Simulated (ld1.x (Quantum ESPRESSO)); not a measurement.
# An ultrasoft potential for Ti, from input to tests

Do these settings give a usable potential? It is generated, then checked for transferability, scattering, ghosts and hardness.

Program: ld1.x (Quantum ESPRESSO) 7.5. Reference atom: PBE, scalar-relativistic, spherical and spin-unpolarised. All values are calculated.

## (1) The atom and the settings

Typed settings, in words:

```
element                 : titanium (Ti, Z = 22)
type                    : ultrasoft
frozen core             : [Ne]
valence charge          : 12
reference configuration : 3s2 3p6 3d2 4s2 4p0
partial waves           : 3s (bound): rcut 1.35, rcutus 1.45 bohr; 4s (bound): rcut 1.35, rcutus 1.45 bohr; 3p (bound): rcut 1.50, rcutus 1.65 bohr; 4p (bound, empty): rcut 1.50, rcutus 1.65 bohr; 3d (bound): rcut 1.35, rcutus 1.60 bohr; 3d channel at 1.3 Ry: rcut 1.35, rcutus 1.60 bohr
local potential         : all-electron potential smoothed inside 1.25 bohr (lloc = -1)
core correction         : not asked for
augmentation charge     : PSQ, inside the norm-conserving radii
```

## (2) Generating the potential

Ti.in

```
 &input
   title='Ti', zed=22., rel=1, dft='PBE', iswitch=3,
   config='[Ar] 3d2 4s2 4p0',
   nld=3, rlderiv=1.80, eminld=-7.0, emaxld=5.0, deld=0.02
 /
 &inputp
   pseudotype=3, tm=.true., lloc=-1, rcloc=1.25,
   nlcc=.false.,
   which_augfun='PSQ', rmatch_augfun_nc=.true.,
   file_pseudopw='Ti.UPF', file_wfcaegen='ae.wfc', file_wfcncgen='nc.wfc', file_beta='beta', file_chi='chi', file_wfcusgen='us.wfc'
 /
6
3S  1  0   2.00   0.00  1.35  1.45  0.0
4S  2  0   2.00   0.00  1.35  1.45  0.0
3P  2  1   6.00   0.00  1.50  1.65  0.0
4P  3  1   0.00   0.00  1.50  1.65  0.0
3D  3  2   2.00   0.00  1.35  1.60  0.0
3D  3  2   0.00   1.30  1.35  1.60  0.0
 &test
   configts(1)='3s2 3p6 3d2 4s2 4p0'
 /
```

The run is started by

```console
$ ld1.x < Ti.in > Ti.out
```

Output in Ti.out (without the banner and most projector matrices):

```text
     Program LD1 v.7.5
     --------------------------- All-electron run ----------------------------

     Ti
     scalar relativistic calculation

     atomic number is 22.00
     dft =PBE   lsd =0 sic =0 latt =0  beta=0.20 tr2=1.0E-14
     Exchange-correlation= PBE
                           (   1   4   3   4   0   0   0)
     mesh =1177 r(mesh) = 100.37945 a.u. xmin = -7.00 dx = 0.01250
     1 Ry =  13.60569312 eV, c = 137.03599908

     n l     nl                  e(Ry)          e(Ha)          e(eV)
     1 0     1S 1( 2.00)      -357.8563      -178.9282     -4868.8833
     2 0     2S 1( 2.00)       -39.4641       -19.7321      -536.9370
     2 1     2P 1( 6.00)       -32.6525       -16.3262      -444.2596
     3 0     3S 1( 2.00)        -4.6035        -2.3017       -62.6334
     3 1     3P 1( 6.00)        -2.8562        -1.4281       -38.8608
     3 2     3D 1( 2.00)        -0.3130        -0.1565        -4.2588
     4 0     4S 1( 2.00)        -0.3283        -0.1641        -4.4667
     4 1     4P 1( 0.00)        -0.1078        -0.0539        -1.4663

     final scf error:  4.4E-15 reached in  24 iterations

     Etot =   -1707.131133 Ry,    -853.565567 Ha,  -23226.702321 eV

     Ekin =    1721.499962 Ry,     860.749981 Ha,   23422.200193 eV
     Encl =   -4058.485530 Ry,   -2029.242765 Ha,  -55218.508665 eV
     Eh   =     713.696309 Ry,     356.848154 Ha,    9710.332963 eV
     Exc  =     -83.841874 Ry,     -41.920937 Ha,   -1140.726812 eV

     normalization and overlap integrals

     s(1S/1S) =  1.000000  <r> =   0.0696  <r2> =    0.0065  r(max) =   0.0455
     s(2S/2S) =  1.000000  <r> =   0.3249  <r2> =    0.1249  r(max) =   0.2682
     s(2P/2P) =  1.000000  <r> =   0.2899  <r2> =    0.1037  r(max) =   0.2196
     s(3S/3S) =  1.000000  <r> =   1.0069  <r2> =    1.1699  r(max) =   0.8685
     s(3P/3P) =  1.000000  <r> =   1.0860  <r2> =    1.3907  r(max) =   0.9016
     s(3D/3D) =  1.000000  <r> =   1.6171  <r2> =    3.5729  r(max) =   0.9841
     s(4S/4S) =  1.000000  <r> =   3.5139  <r2> =   14.2499  r(max) =   2.9196
     s(4P/4P) =  1.000000  <r> =   4.8655  <r2> =   27.9402  r(max) =   3.7960

     ------------------------ End of All-electron run ------------------------

     --------------------- Generating US pseudopotential ---------------------

      Generating local potential from pseudized AE potential:
      Matching radius rcloc =   1.2500

      Local pseudo, rcloc= 1.264 Estimated cut-off energy=    15.43 Ry
      Wfc-us  3S rcutus= 1.468  Estimated cut-off energy=    24.33 Ry
      Wfc-us  4S rcutus= 1.468  Estimated cut-off energy=    47.35 Ry
      Wfc-us  3P rcutus= 1.664  Estimated cut-off energy=    30.10 Ry
      Wfc-us  4P rcutus= 1.664  Estimated cut-off energy=    54.97 Ry
      Wfc-us  3D rcutus= 1.582  Estimated cut-off energy=    45.51 Ry
      Wfc-us  3D rcutus= 1.582  Estimated cut-off energy=    61.47 Ry

     Q pseudized with Bessel functions
     Expected ecutrho=     244.8225 due to l1=  2   l2=  2

     ------------------- End of pseudopotential generation -------------------

     [... the all-electron block is printed once more ...]


     Computing logarithmic derivative in   1.80440
     Computing logarithmic derivative in   1.80440
     Computing the partial wave expansion
     R is outside the sphere for l=    0 j= 0.00
     R is outside the sphere for l=    0 j= 0.00
     R is outside the sphere for l=    1 j= 0.00
     R is outside the sphere for l=    1 j= 0.00
     R is outside the sphere for l=    2 j= 0.00
     R is outside the sphere for l=    2 j= 0.00

     ---------------------- Testing the pseudopotential ----------------------

     Ti
     scalar relativistic calculation

     atomic number is 22.00   valence charge is 12.00
     dft =PBE   lsd =0 sic =0 latt =0  beta=0.20 tr2=1.0E-14
     mesh =1177 r(mesh) = 100.37945 xmin = -7.00 dx = 0.01250

     n l     nl             e AE (Ry)        e PS (Ry)    De AE-PS (Ry)
     1 0     3S   1( 2.00)       -4.60347       -4.60339       -0.00008
     2 1     3P   1( 6.00)       -2.85621       -2.85614       -0.00007
     3 2     3D   1( 2.00)       -0.31302       -0.31273       -0.00029
     2 0     4S   1( 2.00)       -0.32830       -0.32831        0.00001
     3 1     4P   1( 0.00)       -0.10777       -0.10778        0.00001

     eps = 4.6E-15  iter = 10

     Etot =   -1707.131133 Ry,    -853.565567 Ha,  -23226.702321 eV
     Etotps =  -119.348839 Ry,     -59.674420 Ha,   -1623.823683 eV

     Ekin =      37.941510 Ry,      18.970755 Ha,     516.220546 eV
     Encl =    -262.750761 Ry,    -131.375381 Ha,   -3574.906226 eV
     Ehrt =      96.049331 Ry,      48.024666 Ha,    1306.817723 eV
     Ecxc =     -14.385482 Ry,      -7.192741 Ha,    -195.724458 eV
     Epseu=      23.796563 Ry,      11.898281 Ha,     323.768732 eV

     ---------------------- End of pseudopotential test ----------------------
```

Run time: 3.3 s. Hardware: 1 thread of Neoverse-V2, shared host. (Generation and the later configuration tests together.)

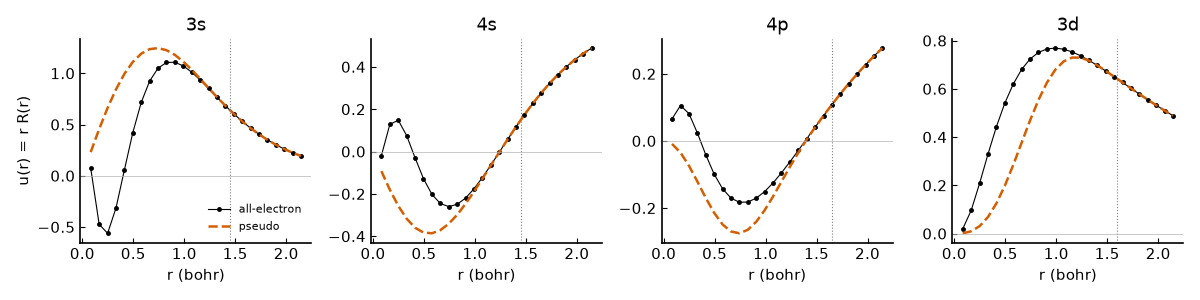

All-electron and pseudo partial waves (3s, 4s, 4p, 3d), with the matching radii dotted. The curves join 26 sampled radii, too few to resolve the innermost nodes.

## (3) Testing the new file in other configurations

Ti.test.in

```
 &input
   title='Ti', zed=22., rel=1, dft='PBE', iswitch=2,
   config='[Ar] 3d2 4s2 4p0'
 /
 &test
   file_pseudo='Ti.UPF', nconf=8,
   configts(1)='3s2 3p6 3d2 4s2 4p0',
   configts(2)='3s2 3p6 3d2 4s1 4p0',
   configts(3)='3s2 3p6 3d2 4s0 4p0',
   configts(4)='3s2 3p6 3d1 4s0 4p0',
   configts(5)='3s2 3p6 3d1 4s2 4p0',
   configts(6)='3s2 3p6 3d2 4s0 4p1',
   configts(7)='3s2 3p6 3d1 4s2 4p1',
   configts(8)='3s2 3p5 3d2 4s2 4p0'
 /
```

The run is started by

```console
$ ld1.x < Ti.test.in > Ti.test.out
```

Ti.test.out, the pseudopotential blocks, each with the warnings that came before it:

```text
     ---------------------- Testing the pseudopotential ----------------------

     Ti
     scalar relativistic calculation

     atomic number is 22.00   valence charge is 12.00
     dft =PBE   lsd =0 sic =0 latt =0  beta=0.20 tr2=1.0E-14
     mesh =1177 r(mesh) = 100.37945 xmin = -7.00 dx = 0.01250

     n l     nl             e AE (Ry)        e PS (Ry)    De AE-PS (Ry)
     1 0     3S   1( 2.00)       -4.60347       -4.60339       -0.00008
     2 1     3P   1( 6.00)       -2.85621       -2.85614       -0.00007
     3 2     3D   1( 2.00)       -0.31302       -0.31273       -0.00029
     2 0     4S   1( 2.00)       -0.32830       -0.32831        0.00001
     3 1     4P   1( 0.00)       -0.10777       -0.10778        0.00001

     eps = 4.6E-15  iter = 10

     Etot =   -1707.131133 Ry,    -853.565567 Ha,  -23226.702321 eV
     Etotps =  -119.348839 Ry,     -59.674420 Ha,   -1623.823683 eV

     Ekin =      37.941510 Ry,      18.970755 Ha,     516.220546 eV
     Encl =    -262.750761 Ry,    -131.375381 Ha,   -3574.906226 eV
     Ehrt =      96.049331 Ry,      48.024666 Ha,    1306.817723 eV
     Ecxc =     -14.385482 Ry,      -7.192741 Ha,    -195.724458 eV
     Epseu=      23.796563 Ry,      11.898281 Ha,     323.768732 eV

     ---------------------- End of pseudopotential test ----------------------

     ---------------------- Testing the pseudopotential ----------------------

     Ti
     scalar relativistic calculation

     atomic number is 22.00   valence charge is 12.00
     dft =PBE   lsd =0 sic =0 latt =0  beta=0.20 tr2=1.0E-14
     mesh =1177 r(mesh) = 100.37945 xmin = -7.00 dx = 0.01250

     n l     nl             e AE (Ry)        e PS (Ry)    De AE-PS (Ry)
     1 0     3S   1( 2.00)       -5.13888       -5.13771       -0.00117
     2 1     3P   1( 6.00)       -3.39209       -3.39100       -0.00109
     3 2     3D   1( 2.00)       -0.83550       -0.83241       -0.00309
     2 0     4S   1( 1.00)       -0.76075       -0.76095        0.00020
     3 1     4P   1( 0.00)       -0.48549       -0.48580        0.00031

     eps = 4.1E-15  iter = 12

     Etot =   -1706.591160 Ry,    -853.295580 Ha,  -23219.355616 eV
     Etotps =  -118.808707 Ry,     -59.404353 Ha,   -1616.474802 eV
     dEtot_ae =       0.539973 Ry
     dEtot_ps =       0.540133 Ry,   Delta E=      -0.000160 Ry

     Ekin =      37.440562 Ry,      18.720281 Ha,     509.404802 eV
     Encl =    -256.458508 Ry,    -128.229254 Ha,   -3489.295764 eV
     Ehrt =      89.991882 Ry,      44.995941 Ha,    1224.401929 eV
     Ecxc =     -14.079051 Ry,      -7.039526 Ha,    -191.555250 eV
     Epseu=      24.296409 Ry,      12.148204 Ha,     330.569481 eV

     ---------------------- End of pseudopotential test ----------------------

     ---------------------- Testing the pseudopotential ----------------------

     Ti
     scalar relativistic calculation

     atomic number is 22.00   valence charge is 12.00
     dft =PBE   lsd =0 sic =0 latt =0  beta=0.20 tr2=1.0E-14
     mesh =1177 r(mesh) = 100.37945 xmin = -7.00 dx = 0.01250

     n l     nl             e AE (Ry)        e PS (Ry)    De AE-PS (Ry)
     1 0     3S   1( 2.00)       -5.77330       -5.77064       -0.00266
     2 1     3P   1( 6.00)       -4.02515       -4.02260       -0.00255
     3 2     3D   1( 2.00)       -1.44648       -1.44084       -0.00564  !
     2 0     4S   1( 0.00)       -1.24186       -1.24206        0.00020
     3 1     4P   1( 0.00)       -0.91224       -0.91291        0.00067

     eps = 6.5E-16  iter =  9

     Etot =   -1705.593615 Ry,    -852.796807 Ha,  -23205.783315 eV
     Etotps =  -117.810905 Ry,     -58.905452 Ha,   -1602.899016 eV
     dEtot_ae =       1.537519 Ry
     dEtot_ps =       1.537935 Ry,   Delta E=      -0.000416 Ry

     Ekin =      36.587306 Ry,      18.293653 Ha,     497.795654 eV
     Encl =    -248.931924 Ry,    -124.465962 Ha,   -3386.891365 eV
     Ehrt =      83.392796 Ry,      41.696398 Ha,    1134.616790 eV
     Ecxc =     -13.760884 Ry,      -6.880442 Ha,    -187.226370 eV
     Epseu=      24.901802 Ry,      12.450901 Ha,     338.806274 eV

     ---------------------- End of pseudopotential test ----------------------

     ---------------------- Testing the pseudopotential ----------------------

     Ti
     scalar relativistic calculation

     atomic number is 22.00   valence charge is 12.00
     dft =PBE   lsd =0 sic =0 latt =0  beta=0.20 tr2=1.0E-14
     mesh =1177 r(mesh) = 100.37945 xmin = -7.00 dx = 0.01250

     n l     nl             e AE (Ry)        e PS (Ry)    De AE-PS (Ry)
     1 0     3S   1( 2.00)       -6.98557       -7.03108        0.04551  !
     2 1     3P   1( 6.00)       -5.21266       -5.25569        0.04303  !
     3 2     3D   1( 1.00)       -2.54976       -2.64429        0.09453  !
     2 0     4S   1( 0.00)       -1.94362       -1.96237        0.01875  !
     3 1     4P   1( 0.00)       -1.53584       -1.52924       -0.00659  !

     eps = 7.6E-16  iter = 12

     Etot =   -1703.612957 Ry,    -851.806478 Ha,  -23178.835093 eV
     Etotps =  -115.794710 Ry,     -57.897355 Ha,   -1575.467295 eV
     dEtot_ae =       3.518176 Ry
     dEtot_ps =       3.554129 Ry,   Delta E=      -0.035953 Ry

     Ekin =      36.333044 Ry,      18.166522 Ha,     494.336241 eV
     Encl =    -231.312582 Ry,    -115.656291 Ha,   -3147.168009 eV
     Ehrt =      71.359644 Ry,      35.679822 Ha,     970.897413 eV
     Ecxc =     -12.655974 Ry,      -6.327987 Ha,    -172.193302 eV
     Epseu=      20.481159 Ry,      10.240579 Ha,     278.660362 eV

     ---------------------- End of pseudopotential test ----------------------

     Warning: n=1, l=0 expected 0 nodes, found 1
     Warning: n=2, l=0 expected 1 nodes, found 2
     Warning: n=2, l=1 expected 0 nodes, found 1
     Warning: n=3, l=2 expected 0 nodes, found 1
     ---------------------- Testing the pseudopotential ----------------------

     Ti
     scalar relativistic calculation

     atomic number is 22.00   valence charge is 12.00
     dft =PBE   lsd =0 sic =0 latt =0  beta=0.20 tr2=1.0E-14
     mesh =1177 r(mesh) = 100.37945 xmin = -7.00 dx = 0.01250

     n l     nl             e AE (Ry)        e PS (Ry)    De AE-PS (Ry)
     1 0     3S   1( 2.00)       -5.55534       -5.58310        0.02776  !
     2 1     3P   1( 6.00)       -3.78916       -3.81491        0.02575  !
     3 2     3D   1( 1.00)       -1.16621       -1.21380        0.04759  !
     2 0     4S   1( 2.00)       -0.87720       -0.88000        0.00280
     3 1     4P   1( 0.00)       -0.56807       -0.56521       -0.00286

     eps = 5.7E-15  iter = 43

     Etot =   -1706.414923 Ry,    -853.207461 Ha,  -23216.957777 eV
     Etotps =  -118.612046 Ry,     -59.306023 Ha,   -1613.799103 eV
     dEtot_ae =       0.716211 Ry
     dEtot_ps =       0.736793 Ry,   Delta E=      -0.020582 Ry

     Ekin =      41.111084 Ry,      20.555542 Ha,     559.344786 eV
     Encl =    -249.353604 Ry,    -124.676802 Ha,   -3392.628614 eV
     Ehrt =      85.637479 Ry,      42.818739 Ha,    1165.157258 eV
     Ecxc =     -13.499207 Ry,      -6.749604 Ha,    -183.666072 eV
     Epseu=      17.492202 Ry,       8.746101 Ha,     237.993539 eV

     ---------------------- End of pseudopotential test ----------------------

     ---------------------- Testing the pseudopotential ----------------------

     Ti
     scalar relativistic calculation

     atomic number is 22.00   valence charge is 12.00
     dft =PBE   lsd =0 sic =0 latt =0  beta=0.20 tr2=1.0E-14
     mesh =1177 r(mesh) = 100.37945 xmin = -7.00 dx = 0.01250

     n l     nl             e AE (Ry)        e PS (Ry)    De AE-PS (Ry)
     1 0     3S   1( 2.00)       -5.22927       -5.22841       -0.00086
     2 1     3P   1( 6.00)       -3.48181       -3.48093       -0.00088
     3 2     3D   1( 2.00)       -0.91683       -0.91545       -0.00138
     2 0     4S   1( 0.00)       -0.81019       -0.81025        0.00006
     3 1     4P   1( 1.00)       -0.53050       -0.53056        0.00006

     eps = 3.0E-15  iter = 14

     Etot =   -1706.313609 Ry,    -853.156804 Ha,  -23215.579331 eV
     Etotps =  -118.531211 Ry,     -59.265606 Ha,   -1612.699283 eV
     dEtot_ae =       0.817525 Ry
     dEtot_ps =       0.817628 Ry,   Delta E=      -0.000104 Ry

     Ekin =      37.718280 Ry,      18.859140 Ha,     513.183342 eV
     Encl =    -255.342929 Ry,    -127.671464 Ha,   -3474.117529 eV
     Ehrt =      89.037507 Ry,      44.518754 Ha,    1211.416998 eV
     Ecxc =     -14.015351 Ry,      -7.007675 Ha,    -190.688563 eV
     Epseu=      24.071281 Ry,      12.035641 Ha,     327.506468 eV

     ---------------------- End of pseudopotential test ----------------------

     BEWARE! Errors in PS-KS equations
     Warning: n=3, l=1 expected 1 nodes, found 2
     ---------------------- Testing the pseudopotential ----------------------

     Ti
     scalar relativistic calculation

     atomic number is 22.00   valence charge is 12.00
     dft =PBE   lsd =0 sic =0 latt =0  beta=0.20 tr2=1.0E-14
     mesh =1177 r(mesh) = 100.37945 xmin = -7.00 dx = 0.01250

     n l     nl             e AE (Ry)        e PS (Ry)    De AE-PS (Ry)
     1 0     3S   1( 2.00)       -5.06938       -7.85269        2.78331  !
     2 1     3P   1( 6.00)       -3.30341       -6.00191        2.69850  !
     3 2     3D   1( 1.00)       -0.68514       -0.88258        0.19743  !
     2 0     4S   1( 2.00)       -0.45729       -1.94637        1.48909  !
     3 1     4P   1( 1.00)       -0.18855       -0.33535        0.14680  !

     eps = 1.1E-15  iter = 33

     Etot =   -1706.787734 Ry,    -853.393867 Ha,  -23222.030139 eV
     Etotps =   -56.827502 Ry,     -28.413751 Ha,    -773.177552 eV
     dEtot_ae =       0.343399 Ry
     dEtot_ps =      62.521337 Ry,   Delta E=     -62.177938 Ry

     Ekin =     -56.827502 Ry,     -28.413751 Ha,    -773.177552 eV
     Encl =       0.000000 Ry,       0.000000 Ha,       0.000000 eV
     Ehrt =       0.000000 Ry,       0.000000 Ha,       0.000000 eV
     Ecxc =       0.000000 Ry,       0.000000 Ha,       0.000000 eV

     ---------------------- End of pseudopotential test ----------------------

     ---------------------- Testing the pseudopotential ----------------------

     Ti
     scalar relativistic calculation

     atomic number is 22.00   valence charge is 12.00
     dft =PBE   lsd =0 sic =0 latt =0  beta=0.20 tr2=1.0E-14
     mesh =1177 r(mesh) = 100.37945 xmin = -7.00 dx = 0.01250

     n l     nl             e AE (Ry)        e PS (Ry)    De AE-PS (Ry)
     1 0     3S   1( 2.00)       -5.65228       -5.63844       -0.01384  !
     2 1     3P   1( 5.00)       -3.88201       -3.87066       -0.01136  !
     3 2     3D   1( 2.00)       -1.23972       -1.25723        0.01750  !
     2 0     4S   1( 2.00)       -0.89058       -0.89011       -0.00048
     3 1     4P   1( 0.00)       -0.57505       -0.57370       -0.00135

     eps = 1.9E-15  iter = 21

     Etot =   -1703.782791 Ry,    -851.891396 Ha,  -23181.145807 eV
     Etotps =  -116.005860 Ry,     -58.002930 Ha,   -1578.340133 eV
     dEtot_ae =       3.348342 Ry
     dEtot_ps =       3.342979 Ry,   Delta E=       0.005363 Ry

     Ekin =      38.933183 Ry,      19.466592 Ha,     529.712947 eV
     Encl =    -249.244662 Ry,    -124.622331 Ha,   -3391.146381 eV
     Ehrt =      85.111307 Ry,      42.555653 Ha,    1157.998321 eV
     Ecxc =     -13.435743 Ry,      -6.717872 Ha,    -182.802598 eV
     Epseu=      22.630055 Ry,      11.315027 Ha,     307.897578 eV

     ---------------------- End of pseudopotential test ----------------------
```

1 test gave no usable energy difference (3s2 3p6 3d1 4s2 4p1).

Energies count from the reference configuration 3s2 3p6 3d2 4s2 4p0; the error is all-electron less pseudo. A star marks tests that logged a warning. The frozen-core shift comes from a second all-electron run, not shown, with the core orbitals held at their reference shape; it is that run's ΔE less the relaxed one.

```tsv
valence configuration	charge	ΔE all-electron (eV)	error AE − PS (meV)	frozen-core shift (meV)
3s2 3p6 3d2 4s1 4p0	+1	7.347	-2.2	+0.5
3s2 3p6 3d2 4s0 4p0	+2	20.919	-5.7	+1.2
3s2 3p6 3d1 4s0 4p0	+3	47.867	-489	-1.3
3s2 3p6 3d1 4s2 4p0 *	+1	9.745	-280	-2.2
3s2 3p6 3d2 4s0 4p1	+1	11.123	-1.4	+0.6
3s2 3p5 3d2 4s2 4p0	+1	45.557	+73	+9.2
```

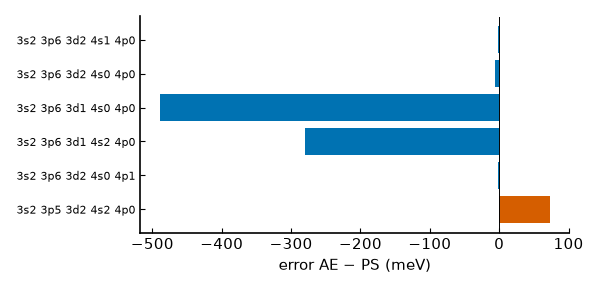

Error of the potential in each test configuration.

## (4) Does it scatter like the atom?

Taken from the files of the generation run. The phase is arctan(r·u′/u) with u = r·R, unwrapped, with energies in Ry. A pole is an energy at which the radial function vanishes at the test radius. The pseudo phase is shifted by a multiple of π to meet the all-electron one at the reference energy. Levels narrower than the energy grid can be missing from the poles. Left out: s, p, where the overlap operator is not positive , so their phases aren't trusted. The last column is the largest difference on the grid between −1 and +1 Ry.

```tsv
channel	radius (bohr)	reference (Ry)	poles AE	poles PS	window around the reference with phases within 0.05 rad (Ry)	largest difference near zero (rad)
d	1.80	-0.31	0.86	0.86	the whole range	0.001
```

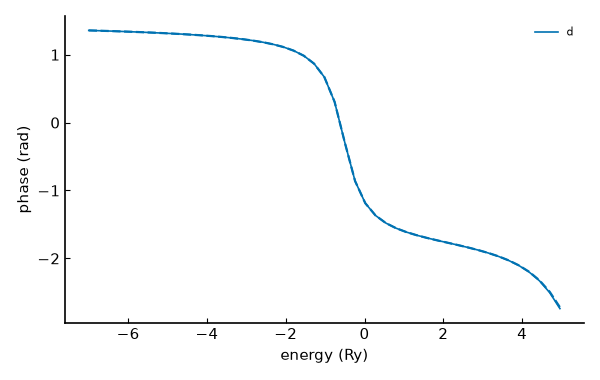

All-electron (solid) and pseudo (dashed) phases against energy.

## (5) Plane-wave convergence, by spherical Bessel functions

This step uses the generator's waves and projectors in a separate script. Basis: spherical Bessel functions vanishing at 20 bohr, q² up to the cutoff; potential fixed at the reference.

No cutoffs are read. The overlap operator is not positive in s, p (lowest eigenvalue -0.475), so the test is not defined there. The ghost test is not conclusive.

## (6) Results

```
                                                quantity                                                value
                                                 cutoffs                                       not determined
                                            bound ghosts                                       not determined
                            largest test error (AE − PS)  -489 meV, for 3s2 3p6 3d1 4s0 4p0 (1 test unsolved)
largest phase difference near zero energy, channels read                                            0.001 rad
         lowest eigenvalue of the overlap (Bessel basis)                                           -0.475 (p)
               density cutoff estimated by the generator                                               245 Ry
```

In words: The overlap operator is not positive definite in s, p, so a plane-wave run would break down once the basis is large enough. The worst unpolarised test, 3s2 3p6 3d1 4s0 4p0, is off by 489 meV on 47.9 eV; by total energies transferability rates as poor. That test lies far up in energy; among those under 40 eV, nearer to bonding, the largest error is 280 meV. Freezing the core alone would shift it much less, so the error comes from the pseudisation. Of the tests 1 gave no usable energy difference, which is a warning in itself. No cutoffs are read. Ghosts could not be judged. Near zero energy the phases of the channels with partial waves that could be evaluated agree within 0.001 rad.
